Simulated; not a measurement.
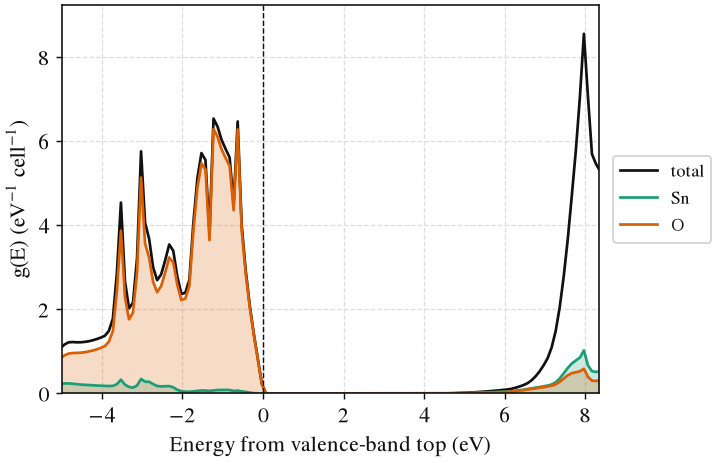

Density of states. Energies are counted from the top of the valence band. The partial curves are projected on Löwdin-orthogonalised atomic shells; they sum to less than the total at higher energies, where shells without a projector contribute.

This input was run:

```
crystal:
  lattice:
    - [3.944997138, 0.0, 0.0]
    - [0.0, 3.944997138, 0.0]
    - [0.0, 0.0, 3.944997138]
  atoms:
    - { symbol: Ca, position: [0.0, 0.0, 0.0] }
    - { symbol: Sn, position: [0.5, 0.5, 0.5] }
    - { symbol: O, position: [0.0, 0.5, 0.5] }
    - { symbol: O, position: [0.5, 0.5, 0.0] }
    - { symbol: O, position: [0.5, 0.0, 0.5] }
basis:
  ecutwfc: 420
  ecutrho_ratio: 4
kpoints:
  mp_grid: { grid: [4, 4, 4] }
hamiltonian:
  xc: hse06
  dispersion: d3bj
scf:
  occupations: { method: gaussian, width: 0.05 }
  n_extra_bands: 13
output:
  forces: true
  stress: true
  eigenvalues: true
  populations: true
  dos: { projected: true, de: 0.02 }
```

Run as:
```bash
dft run input.yaml --threads 4 --pin off --max-ram 8192MiB --backend cpu --events-out ev --progress --plain --runs-dir out
```

### Metal or insulator, going by the density of states?

There is a gap; over the k points computed it is 4.34 eV.

### Which states form the top of the valence band?

By projected weight, the top eV of the valence band is O almost alone.

The cell is at 6 GPa in this functional.

Run time: the calculation behind this (5 atoms in its input) took 11 s (wall time) on 4 threads of Arm Neoverse V1, with a peak memory of 1.1 GiB. The host was shared, and the program was a development build.
